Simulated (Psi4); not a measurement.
## TiH₃: excited-state calculation

TiH₃, multiplicity 2, SMILES [H][Ti]([H])[H], computed with TDA (B3LYP)/def2-TZVP, UKS (Psi4 1.11).

The geometry was optimised with B3LYP/def2-TZVP.

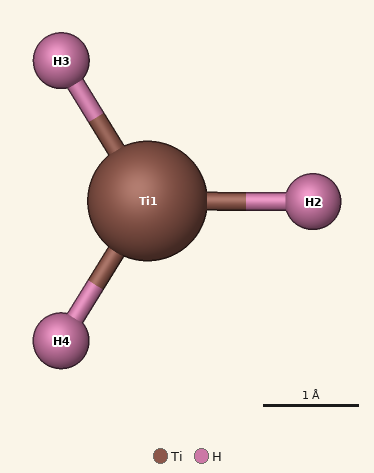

**Figure 1.** The structure (ball-and-stick view, seen on its broad side; atoms are numbered from 1 in the order of the input). Sticks mark near contacts. Bond lengths as drawn: H–Ti 1.74 Å.

Input (calc.in):
```python
memory 1600 MB

molecule {
  0 2
  Ti     0.001412     0.000037     0.000095
  H      1.743344    -0.028511     0.014234
  H     -0.883897     1.492624    -0.017209
  H     -0.932696    -1.462611     0.004954
}

set {
  basis def2-TZVP
  reference uks
  save_jk true
}

from psi4.driver.procrouting.response.scf_response import tdscf_excitations
e_tot, wfn = energy('b3lyp', return_wfn=True)
states = tdscf_excitations(wfn, states=6, tda=True)
print_variables()
```

Machine: 1 thread of Intel Xeon @ 2.50GHz (Skylake/Cascade Lake), 16 GiB of memory available, shared host.

Run as:
```bash
psi4 -i calc.in -o calc.out -n 1
```

Log:
```
Psi4 1.11 release

   => Loading Basis Set <=

    Name: DEF2-TZVP
    Role: ORBITAL
    Keyword: BASIS

         ---------------------------------------------------------
                                   SCF
                              UKS Reference
                        1 Threads,   1525 MiB Core
         ---------------------------------------------------------

  ==> Geometry <==

    Molecular point group: c1
    Full point group: C1

    Geometry (in Angstrom), charge = 0, multiplicity = 2:

       Center              X                  Y                   Z               Mass
    ------------   -----------------  -----------------  -----------------  -----------------
         TI           0.001532061047    -0.000027503348    -0.000033494372    47.947941980000
         H            1.743464061047    -0.028575503348     0.014105505628     1.007825032230
         H           -0.883776938953     1.492559496652    -0.017337494372     1.007825032230
         H           -0.932575938953    -1.462675503348     0.004825505628     1.007825032230

  Running in c1 symmetry.

  Rotational constants: A =      3.82926  B =      3.56579  C =      1.84642 [cm^-1]
  Rotational constants: A = 114798.18892  B = 106899.82457  C =  55354.17533 [MHz]
  Nuclear repulsion =   20.626154368310257

  Charge       = 0
  Multiplicity = 2
  Electrons    = 25
  Nalpha       = 13
  Nbeta        = 12

  ==> Algorithm <==

  SCF Algorithm Type is DF.
  DIIS enabled.
  MOM disabled.
  Fractional occupation disabled.
  Guess Type is SAD.
  Energy threshold   = 1.00e-06
  Density threshold  = 1.00e-06
  Integral threshold = 1.00e-12

  ==> Primary Basis <==

  Basis Set: DEF2-TZVP
    Blend: DEF2-TZVP
    Number of shells: 27
    Number of basis functions: 63
    Number of Cartesian functions: 70
    Spherical Harmonics?: true
    Max angular momentum: 3

  ==> DFT Potential <==

   => LibXC <=

    Version 7.1.2

   => Composite Functional: B3LYP <=

    B3LYP Hyb-GGA Exchange-Correlation Functional

    Deriv               =              1
    GGA                 =           TRUE
    Meta                =          FALSE

    Exchange Hybrid     =           TRUE
    MP2 Hybrid          =          FALSE

   => Exchange Functionals <=

    0.0800   Slater exchange
    0.7200         Becke 88

   => Exact (HF) Exchange <=

    0.2000               HF

   => Correlation Functionals <=

    0.1900   Vosko, Wilk & Nusair (VWN5_RPA)
    0.8100   Lee, Yang & Parr

   => LibXC Density Thresholds  <==

    XC_HYB_GGA_XC_B3LYP:  1.00E-15

   => Molecular Quadrature <=

    Radial Scheme          =       TREUTLER
    Pruning Scheme         =           NONE
    Nuclear Scheme         =       TREUTLER

    Blocking Scheme        =         OCTREE
    BS radius alpha        =              1
    Pruning alpha          =              1
    Radial Points          =             75
    Spherical Points       =            302
    Total Points           =          88175
    Total Blocks           =            731
    Max Points             =            256
    Max Functions          =             63
    Weights Tolerance      =       1.00E-15

   => Loading Basis Set <=

    Name: (DEF2-TZVP AUX)
    Role: JKFIT
    Keyword: DF_BASIS_SCF

  ==> Integral Setup <==

  DFHelper Memory: AOs need 0.011 GiB; user supplied 0.974 GiB.
  SCF_SUBTYPE=INCORE selected. In-core MEM_DF algorithm will be used.
  Using in-core AOs.

  ==> MemDFJK: Density-Fitted J/K Matrices <==

    J tasked:                   Yes
    K tasked:                   Yes
    wK tasked:                   No
    Memory [MiB]:               997
    Algorithm:                 Core
    Schwarz Cutoff:           1E-12
    Mask sparsity (%):       0.0000
    Fitting Condition:        1E-10

   => Auxiliary Basis Set <=

  Basis Set: (DEF2-TZVP AUX)
    Blend: DEF2-UNIVERSAL-JKFIT
    Number of shells: 76
    Number of basis functions: 318
    Number of Cartesian functions: 437
    Spherical Harmonics?: true
    Max angular momentum: 6

  Cached 100.0% of DFT collocation blocks in 0.143 [GiB].

  Minimum eigenvalue in the overlap matrix is 2.0867910806E-02.
  Reciprocal condition number of the overlap matrix is 4.7494203035E-03.
    Using symmetric orthogonalization.

  ==> Pre-Iterations <==

  SCF Guess: Superposition of Atomic Densities via on-the-fly atomic UHF (no occupation information).

   -------------------------
    Irrep   Nso     Nmo
   -------------------------
     A         63      63
   -------------------------
    Total      63      63
   -------------------------

  ==> Iterations <==

                           Total Energy        Delta E     RMS |[F,P]|

   @DF-UKS iter SAD:  -850.72535629274284   -8.50725e+02   0.00000e+00
   @DF-UKS iter   1:  -851.11711605163146   -3.91760e-01   4.85214e-03 ADIIS/DIIS
   @DF-UKS iter   2:  -851.08355059291648    3.35655e-02   6.72296e-03 ADIIS/DIIS
   @DF-UKS iter   3:  -851.15838255663857   -7.48320e-02   1.99490e-03 ADIIS/DIIS
   @DF-UKS iter   4:  -851.16649786567177   -8.11531e-03   1.74651e-04 ADIIS/DIIS
   @DF-UKS iter   5:  -851.16661547593390   -1.17610e-04   4.04133e-05 DIIS
   @DF-UKS iter   6:  -851.16663375858764   -1.82827e-05   2.51390e-05 DIIS
   @DF-UKS iter   7:  -851.16664274302980   -8.98444e-06   1.24456e-05 DIIS
   @DF-UKS iter   8:  -851.16664434289646   -1.59987e-06   1.60720e-06 DIIS
   @DF-UKS iter   9:  -851.16664437277620   -2.98797e-08   4.14269e-07 DIIS
  Energy and wave function converged.

  ==> Post-Iterations <==

   Electrons on quadrature grid:
      Nalpha   =   12.9999977594 ; deviation = -2.241e-06
      Nbeta    =   11.9999976526 ; deviation = -2.347e-06
      Ntotal   =   24.9999954120 ; deviation = -4.588e-06

   @Spin Contamination Metric:   1.131736811E-02
   @S^2 Expected:                7.500000000E-01
   @S^2 Observed:                7.613173681E-01
   @S   Expected:                5.000000000E-01
   @S   Observed:                5.000000000E-01

    Orbital Energies [Eh]
    ---------------------

    Alpha Occupied:

       1A   -178.893078     2A    -19.912142     3A    -16.628104
       4A    -16.626511     5A    -16.618163     6A     -2.405919
       7A     -1.532520     8A     -1.514287     9A     -1.508385
      10A     -0.320106    11A     -0.288008    12A     -0.279926
      13A     -0.235359

    Alpha Virtual:

      14A     -0.118079    15A     -0.113108    16A     -0.075641
      17A     -0.075129    18A      0.002194    19A      0.048760
      20A      0.081346    21A      0.082186    22A      0.086100
      23A      0.091988    24A      0.097933    25A      0.176289
      26A      0.230262    27A      0.231757    28A      0.312185
      29A      0.316658    30A      0.390908    31A      0.475082
      32A      0.490873    33A      0.541797    34A      0.562140
      35A      0.571491    36A      1.018278    37A      1.128812
      38A      1.133219    39A      1.159401    40A      1.273303
      41A      1.303026    42A      1.322216    43A      1.354768
      44A      1.446122    45A      1.457231    46A      1.659086
      47A      1.670279    48A      1.683126    49A      1.759982
      50A      1.785677    51A      1.793326    52A      1.840841
      53A      1.855193    54A      1.919570    55A      1.934367
      56A      1.953229    57A      1.973739    58A      2.261025
      59A      2.272896    60A      2.397755    61A      2.766936
      62A      2.782715    63A      2.798408

    Beta Occupied:

       1A   -178.893019     2A    -19.900585     3A    -16.624325
       4A    -16.614010     5A    -16.604965     6A     -2.366943
       7A     -1.498732     8A     -1.479009     9A     -1.452144
      10A     -0.320367    11A     -0.286143    12A     -0.276408

    Beta Virtual:

      13A     -0.103195    14A     -0.096736    15A     -0.061836
      16A     -0.061663    17A     -0.060595    18A      0.011733
      19A      0.049903    20A      0.084410    21A      0.086113
      22A      0.088170    23A      0.099247    24A      0.105423
      25A      0.178974    26A      0.231832    27A      0.234753
      28A      0.313309    29A      0.321753    30A      0.390801
      31A      0.495798    32A      0.512551    33A      0.546015
      34A      0.565794    35A      0.574874    36A      1.043267
      37A      1.133324    38A      1.149034    39A      1.162051
      40A      1.279046    41A      1.323719    42A      1.343880
      43A      1.359722    44A      1.463229    45A      1.487846
      46A      1.654713    47A      1.670285    48A      1.699383
      49A      1.763722    50A      1.801584    51A      1.807625
      52A      1.848381    53A      1.870147    54A      1.925010
      55A      1.944574    56A      1.986400    57A      2.019254
      58A      2.263077    59A      2.274167    60A      2.396787
      61A      2.767660    62A      2.783583    63A      2.800607

    Final Occupation by Irrep:
              A
    DOCC [    12 ]
    SOCC [     1 ]
    NA   [    13 ]
    NB   [    12 ]

  @DF-UKS Final Energy:  -851.16664437277620

   => Energetics <=

    Nuclear Repulsion Energy =             20.6261543683102566
    One-Electron Energy =               -1205.8974774941898431
    Two-Electron Energy =                 368.8507569995429094
    DFT Exchange-Correlation Energy =     -34.7460782464393887
    Empirical Dispersion Energy =           0.0000000000000000
    VV10 Nonlocal Energy =                  0.0000000000000000
    Total Energy =                       -851.1666443727762044

  UHF NO Occupations:
  HONO-2 :   11  A 1.9977637
  HONO-1 :   12  A 1.9969574
  HONO-0 :   13  A 1.0000000
  LUNO+0 :   14  A 0.0030426
  LUNO+1 :   15  A 0.0022363
  LUNO+2 :   16  A 0.0002769
  LUNO+3 :   17  A 0.0000539

Computation Completed

Properties will be evaluated at   0.000000,   0.000000,   0.000000 [a0]

Properties computed using the SCF density matrix

 Multipole Moments:

 ------------------------------------------------------------------------------------
     Multipole            Electronic (a.u.)      Nuclear  (a.u.)        Total (a.u.)
 ------------------------------------------------------------------------------------

 L = 1.  Multiply by 2.5417464519 to convert [e a0] to [Debye]
 Dipole X            :          0.0366407           -0.0740460           -0.0374054
 Dipole Y            :         -0.0006740            0.0013293            0.0006552
 Dipole Z            :         -0.0037320            0.0016188           -0.0021132
 Magnitude           :                                                    0.0374707

 ------------------------------------------------------------------------------------

	total time  =          4 seconds =       0.07 minutes

******************************************************************************************
**********                               WARNING                                **********
**********       The names of excited state variables changed between 1.5       **********
**********     and 1.6. For a quick solution, remove the symmetry specifier     **********
**********   from the variable name. For full details, see 'Notes on Psivars'   **********
**********                        in the documentation.                         **********
******************************************************************************************

         ---------------------------------------------------------
                         TDSCF excitation energies
         ---------------------------------------------------------

  ==> Options <==

     Residual threshold  : 1.0000e-04
     Initial guess       : denominators
     Reference           : UHF
     Solver type         : TDA (Davidson)

  ==> Requested Excitations <==

      6 singlet states with A symmetry

  ==> Seeking the lowest 6 singlet states with A symmetry

                         Generalized Davidson Solver

  ==> Options <==

    Max number of iterations        = 60
    Eigenvector tolerance           = 1.0000e-04
    Max number of expansion vectors = 1200

  => Iterations <=
                           Max[D[value]]     Max[|R|]   # vectors
  DavidsonSolver iter   1:   9.61262e-02  5.93579e-02     24
  DavidsonSolver iter   2:   5.30863e-03  7.79835e-03     30
  DavidsonSolver iter   3:   8.90862e-05  2.82515e-03     36
  DavidsonSolver iter   4:   1.22322e-05  9.19948e-04     42
  DavidsonSolver iter   5:   5.94820e-07  1.91733e-04     46
  DavidsonSolver iter   6:   4.54690e-08  7.39464e-05     47      Converged

******************************************************************************************
**********                               WARNING                                **********
**********  Length-gauge rotatory strengths are **NOT** gauge-origin invariant  **********
******************************************************************************************

                                    Excitation Energy         Total Energy        Oscillator Strength             Rotatory Strength
     #   Sym: GS->ES (Trans)        au              eV              au          au (length)    au (velocity)    au (length)    au (velocity)
    ---- -------------------- --------------- --------------- --------------- --------------- --------------- --------------- ---------------
     1        A->A (1 A)       0.00406         0.11050        -851.16258       0.0000          0.0001         -0.0000         -0.0000
     2        A->A (1 A)       0.00688         0.18719        -851.15977       0.0000          0.0081          0.0000          0.0000
     3        A->A (1 A)       0.06071         1.65212        -851.10593       0.0017          0.0006         -0.0000         -0.0000
     4        A->A (1 A)       0.06274         1.70719        -851.10391       0.0000          0.0000          0.0000         -0.0000
     5        A->A (1 A)       0.09354         2.54524        -851.07311       0.0000          0.0000          0.0000          0.0000
     6        A->A (1 A)       0.09410         2.56049        -851.07255       0.0000          0.0000         -0.0000          0.0000

Contributing excitations
Only contributions with abs(coeff) > 1.00e-01 will be printed:

Excited State    1 (1 A):   0.00406 au   11220.35 nm f = 0.0000
Alpha orbitals:
  Sums of squares: Xssq =  9.983498e-01
     13a (a) ->  14a (a)   -0.969757 (94.043%)
     13a (a) ->  17a (a)   -0.196835 ( 3.874%)
Beta orbitals:
  Sums of squares: Xssq =  1.650226e-03

Excited State    2 (1 A):   0.00688 au   6623.60 nm f = 0.0000
Alpha orbitals:
  Sums of squares: Xssq =  9.981537e-01
     13a (a) ->  15a (a)    0.992728 (98.551%)
Beta orbitals:
  Sums of squares: Xssq =  1.846297e-03

Excited State    3 (1 A):   0.06071 au   750.45 nm f = 0.0017
Alpha orbitals:
  Sums of squares: Xssq =  9.928432e-01
     11a (a) ->  15a (a)    0.164172 ( 2.695%)
     13a (a) ->  14a (a)    0.192810 ( 3.718%)
     13a (a) ->  17a (a)   -0.956201 (91.432%)
Beta orbitals:
  Sums of squares: Xssq =  7.156781e-03

Excited State    4 (1 A):   0.06274 au   726.25 nm f = 0.0000
Alpha orbitals:
  Sums of squares: Xssq =  9.938755e-01
     12a (a) ->  15a (a)    0.186466 ( 3.477%)
     13a (a) ->  16a (a)    0.972504 (94.576%)
Beta orbitals:
  Sums of squares: Xssq =  6.124525e-03

Excited State    5 (1 A):   0.09354 au   487.12 nm f = 0.0000
Alpha orbitals:
  Sums of squares: Xssq =  9.027486e-01
     12a (a) ->  15a (a)   -0.930179 (86.523%)
     13a (a) ->  16a (a)    0.162542 ( 2.642%)
Beta orbitals:
  Sums of squares: Xssq =  9.725137e-02
     12a (b) ->  14a (b)    0.302173 ( 9.131%)

Excited State    6 (1 A):   0.09410 au   484.22 nm f = 0.0000
Alpha orbitals:
  Sums of squares: Xssq =  8.425329e-01
     12a (a) ->  14a (a)   -0.913471 (83.443%)
Beta orbitals:
  Sums of squares: Xssq =  1.574671e-01
     12a (b) ->  13a (b)    0.380543 (14.481%)

******************************************************************************************
**********                               WARNING                                **********
**********       The names of excited state variables changed between 1.5       **********
**********     and 1.6. For a quick solution, remove the symmetry specifier     **********
**********   from the variable name. For full details, see 'Notes on Psivars'   **********
**********                        in the documentation.                         **********
******************************************************************************************

  Variable Map:
  ----------------------------------------------------------------------------
  "CURRENT ENERGY"              =>    -851.166644372776
  "CURRENT REFERENCE ENERGY"    =>    -851.166644372776
  "DD SOLVATION ENERGY"         =>       0.000000000000
  "DFT FUNCTIONAL TOTAL ENERGY" =>    -851.166644372776
  "DFT TOTAL ENERGY"            =>    -851.166644372776
  "DFT VV10 ENERGY"             =>       0.000000000000
  "DFT XC ENERGY"               =>     -34.746078246439
  "GRID ELECTRONS ALPHA"        =>      12.999997759415
  "GRID ELECTRONS BETA"         =>      11.999997652614
  "GRID ELECTRONS TOTAL"        =>      24.999995412029
  "NUCLEAR REPULSION ENERGY"    =>      20.626154368310
  "ONE-ELECTRON ENERGY"         =>   -1205.897477494190
  "PCM POLARIZATION ENERGY"     =>       0.000000000000
  "PE ENERGY"                   =>       0.000000000000
  "SCF ITERATION ENERGY"        =>    -851.166644372776
  "SCF ITERATIONS"              =>       9.000000000000
  "SCF TOTAL ENERGY"            =>    -851.166644372776
  "TWO-ELECTRON ENERGY"         =>     368.850756999543
  "XC GRID RADIAL POINTS"       =>      75.000000000000
  "XC GRID SPHERICAL POINTS"    =>     302.000000000000
  "XC GRID TOTAL POINTS"        =>   88175.000000000000

  Array Variable Map:
  ----------------------------------------------------------------------------
  "CURRENT DIPOLE"              =>      -0.037405357727 ... -0.002113190734 1 by 3
  "SCF DIPOLE"                  =>      -0.037405357727 ... -0.002113190734 1 by 3
  "SCF TOTAL ENERGIES"          =>    -850.725356292743 ... -851.166644372776 1 by 10

    Psi4 run time: 0:00:17.49
```

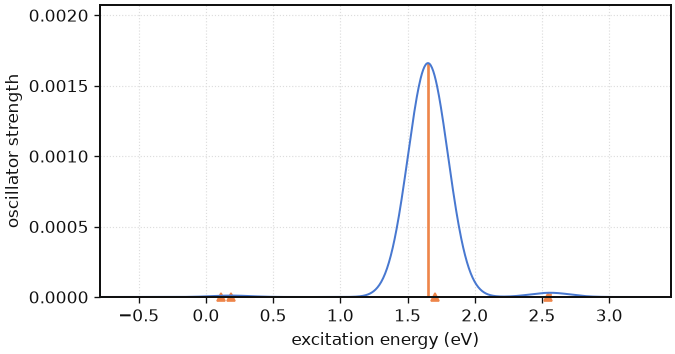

**Figure 2.** Computed excitations as sticks (degenerate states added up, dark ones marked on the axis), with a Gaussian envelope of 0.35 eV full width at half maximum, scaled to the tallest. Of the 6 states the lowest lies at 0.11 eV (f = 0.000); the strongest line is at 1.65 eV, or 750 nm (f = 0.002).

Results in brief:

| quantity | value |
| --- | --- |
| outcome | converged |
| total energy | −851.166644 hartree |
| basis functions | 63 |
| ⟨S²⟩ | 0.761 |
| dipole moment | 0.10 D |
| lowest excitation | 0.11 eV |
| wall time | 19 s |
| peak memory | 0.38 GiB |
